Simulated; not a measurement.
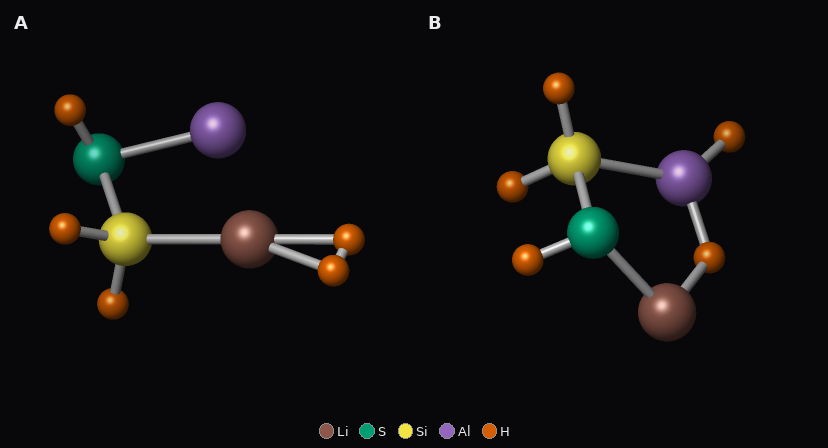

2 stationary structures of one formula. Charge +1, singlet. Geometries: PBE0-D4/def2-TZVP. Electronic energies: PBE-D4/def2-TZVPP, without zero-point energy. No frequency run is at hand to confirm each as a minimum. Each is one conformer, not always the lowest.

Which is lowest in energy, and by how much?

B is lowest; A lies 23.9 kcal/mol above it.

Give E(B) − E(A) in kcal/mol at these levels too: ωB97M-V/def2-TZVPP; r2SCAN-D4/def2-TZVPP; PBE-D4/def2-TZVPP; PBE0-D4/def2-TZVPP; PBE0-D4/def2-TZVP; RHF-CCSD(T) (frozen core)/def2-TZVPP; B3LYP-D4/def2-TZVPP.

```tsv
level	E(B) − E(A) (kcal/mol)
ωB97M-V/def2-TZVPP	−28.2
r2SCAN-D4/def2-TZVPP	−30.7
PBE-D4/def2-TZVPP	−23.9
PBE0-D4/def2-TZVPP	−28.7
PBE0-D4/def2-TZVP	−29.5
RHF-CCSD(T) (frozen core)/def2-TZVPP	−30.0
B3LYP-D4/def2-TZVPP	−28.8
```

Run times: 14 timed runs behind this (inputs of 9 atoms) needed 3 to 59 s of wall time each (median 6.5 s), on 2 threads of Arm Neoverse V1. The hosts were shared, and the program was a development build.
